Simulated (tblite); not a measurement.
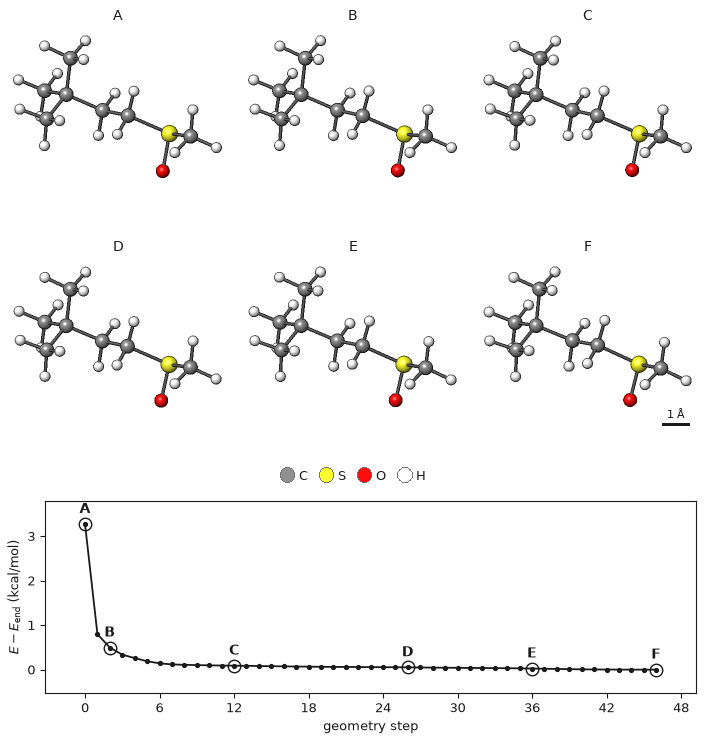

Frames of a relaxation of C$_{7}$H$_{16}$OS, marked on the history of the run. Style: ball-and-stick. Shown from a free direction.

Theory: tblite, GFN2-xTB geometry optimisation, gas phase. 

Q: What happens along the run?

A: The atom that moves furthest after the best rigid fit is the O atom (0.13 Å). By element the largest moves are O 0.13 Å, H 0.10 Å, C 0.06 Å, S 0.04 Å. Among the contacts that change: O–S 1.517 → 1.463 Å, C–S 1.815 → 1.852 Å, C–S 1.827 → 1.860 Å, C–H 1.105 → 1.088 Å. Bond angles that change, for instance: S–C–C 109.8° → 107.4°, O–S–C 107.9° → 105.8°. After 46 geometry steps the energy has fallen by 3.27 kcal/mol. From step 0 to 2: the S atom moves most (0.03 Å), energy −2.78 kcal/mol. From step 2 to 12: the O atom moves most (0.03 Å), energy −0.41 kcal/mol. From step 12 to 26: the O atom moves most (0.04 Å), energy −0.04 kcal/mol. From step 26 to 36: an H atom moves most (0.04 Å), energy −0.03 kcal/mol. From step 36 to 46: an H atom moves most (0.04 Å), energy −0.03 kcal/mol.

| step | E − E(0), kcal/mol |
| --- | --- |
| 0 | 0.00 |
| 1 | -2.47 |
| 2 | -2.78 |
| 3 | -2.93 |
| 4 | -3.01 |
| 5 | -3.08 |
| 6 | -3.13 |
| 7 | -3.15 |
| 8 | -3.16 |
| 9 | -3.17 |
| 10 | -3.18 |
| 12 | -3.18 |
| 14 | -3.19 |
| 16 | -3.20 |
| 18 | -3.21 |
| 19 | -3.21 |
| 21 | -3.21 |
| 23 | -3.21 |
| 25 | -3.22 |
| 27 | -3.22 |
| 29 | -3.23 |
| 31 | -3.23 |
| 33 | -3.24 |
| 35 | -3.24 |
| 37 | -3.25 |
| 38 | -3.26 |
| 40 | -3.26 |
| 42 | -3.27 |
| 44 | -3.27 |
| 46 | -3.27 |
